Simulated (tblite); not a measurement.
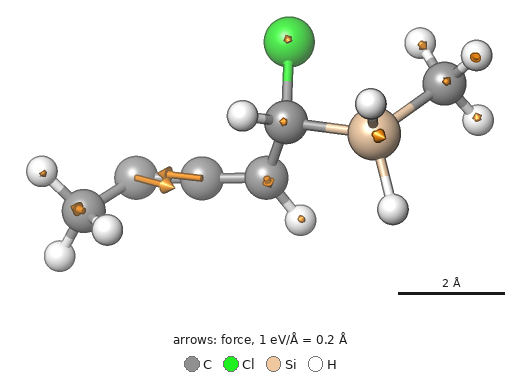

Starting geometry of C₆H₁₀ClSi (multiplicity 2) with the computed forces as orange arrows. A ball-and-stick model, seen from a free direction.

The calculation used GFN2-xTB geometry optimisation, gas phase (tblite). 

Question: Is this structure relaxed? If not, where do the atoms go?

Answer: It isn't relaxed: the largest force vector, on a C atom, is 5.15 eV/Å. The final displacements have little in common with the starting forces (cosine between the two patterns 0.12). An H atom moves most after the best rigid fit: 1.88 Å. Largest moves by element: H 1.88 Å, Cl 1.17 Å, C 0.99 Å, Si 0.36 Å. Near-neighbour distances that change, for instance: C–C 1.317 → 1.218 Å, C–Si 1.853 → 1.935 Å, C–C 1.502 → 1.442 Å, C–C 1.306 → 1.365 Å. Among the angles between lasting bonds that change: C–C–C 114.4° → 179.1°, C–C–H 126.0° → 118.5°, C–Si–H 106.5° → 112.1°. Among other motions, groups turn about C–C by about 55°, C–Si by about 40°, C–Si by about 35°. After 159 geometry steps the energy has fallen by 40.1 kcal/mol. Cost: 1.8 s on 1 thread of Intel(R) Xeon(R) Platinum 8488C, with other jobs on the host.
